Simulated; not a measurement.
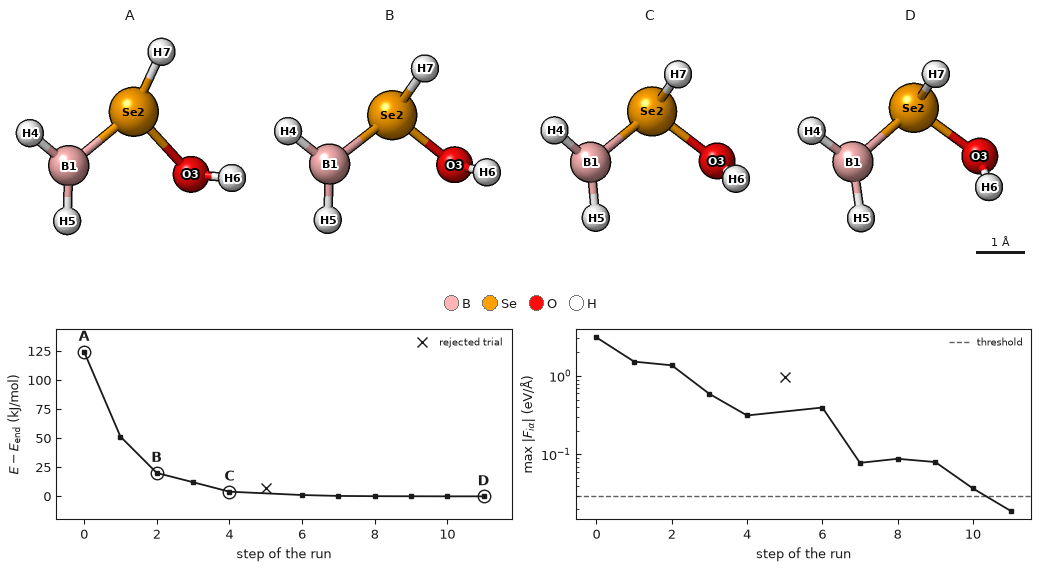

Frames of a relaxation of BH4SeO (charge +1), marked on the history of the run. Style: ball-and-stick. Shown at a tilt.

Method: RKS PBE-D4/def2-SVP. (force threshold 0.03 eV/Å; at most 250 steps)

> Describe the path.

The energy falls by 124.4 kJ/mol in 10 accepted moves (11 points after the start). Largest force component: 3.1 eV/Å at the start, 0.019 eV/Å at the end. The line search rejected the trial step at point 5 of the run, counted from 0. The largest move after the best rigid fit is that of H6, 0.56 Å. By element the largest moves are H 0.56 Å, Se 0.51 Å, O 0.43 Å, B 0.12 Å. Among the contacts that change: Se2–O3 1.981 → 1.776 Å, B1–Se2 1.869 → 2.026 Å, B1–H5 1.185 → 1.207 Å, O3–H6 0.973 → 0.986 Å. Bond angles that change, for instance: B1–Se2–H7 133.2° → 91.5°, O3–Se2–H7 119.0° → 102.6°, Se2–B1–H5 125.9° → 117.9°. Cost: 11 s on 2 threads of AMD EPYC 7R43 64-Core, with other jobs on the host. From step 0 to 2: Se2 moves most (0.38 Å), energy −104.2 kJ/mol. From step 2 to 4: H6 moves most (0.28 Å), energy −16.1 kJ/mol. From step 4 to 11: H6 moves most (0.25 Å), energy −4.01 kJ/mol.

```tsv
step	E − E(0), kJ/mol	largest force component, eV/Å	note
0	0.00	3.0924	
1	-72.94	1.5212	
2	-104.20	1.3653	
3	-112.19	0.5907	
4	-120.34	0.3138	
5	-117.04	0.9772	rejected
6	-123.20	0.3959	
7	-123.99	0.0782	
8	-124.21	0.0881	
9	-124.27	0.0801	
10	-124.34	0.0370	
11	-124.35	0.0192
```
